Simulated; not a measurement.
```yaml
crystal:
  periodic: [false, false, false]
  atoms:
    - {symbol: C, position_ang: [0.654044, 0.958719, -0.127390]}
    - {symbol: C, position_ang: [0.320523, -0.602801, 0.210018]}
    - {symbol: O, position_ang: [1.401379, -1.029322, 0.510050]}
    - {symbol: O, position_ang: [-0.784289, -1.372351, 0.209407]}
    - {symbol: H, position_ang: [0.366271, 1.183672, -1.156090]}
    - {symbol: H, position_ang: [0.067809, 1.610349, 0.523254]}
    - {symbol: H, position_ang: [1.715291, 1.144135, 0.014080]}
    - {symbol: H, position_ang: [-0.502657, -2.256327, 0.483776]}
basis:
  gaussian: {orbitals: def2-TZVPP}
correlation: {method: ccsd_t}
```

Geometry: moved along internal coordinates away from the minimum.

What structure does this define?

It has 8 atoms: 2 carbon, 4 hydrogen and 2 oxygen (C2H4O2). SMILES: `CC(=O)O`. It has no ring. Among its groups: carboxylic acid. Coordination: 1 C tetrahedral; 1 C trigonal planar; 1 O bent.

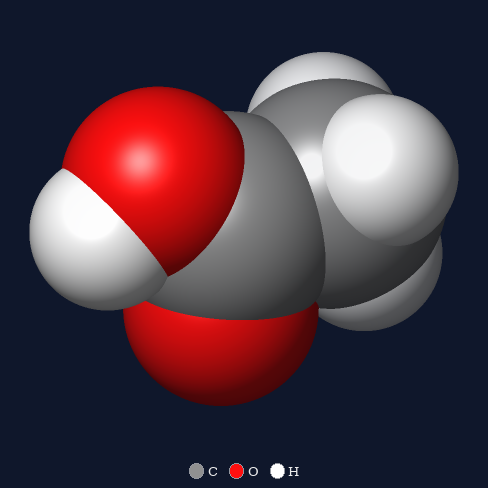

Simulated data, not a measurement (program: the program).

Run time: the CCSD(T)/def2-TZVPP run behind this (8 atoms in its input) took 58 s (wall time) on 4 threads (processor not recorded). The program was a development build.
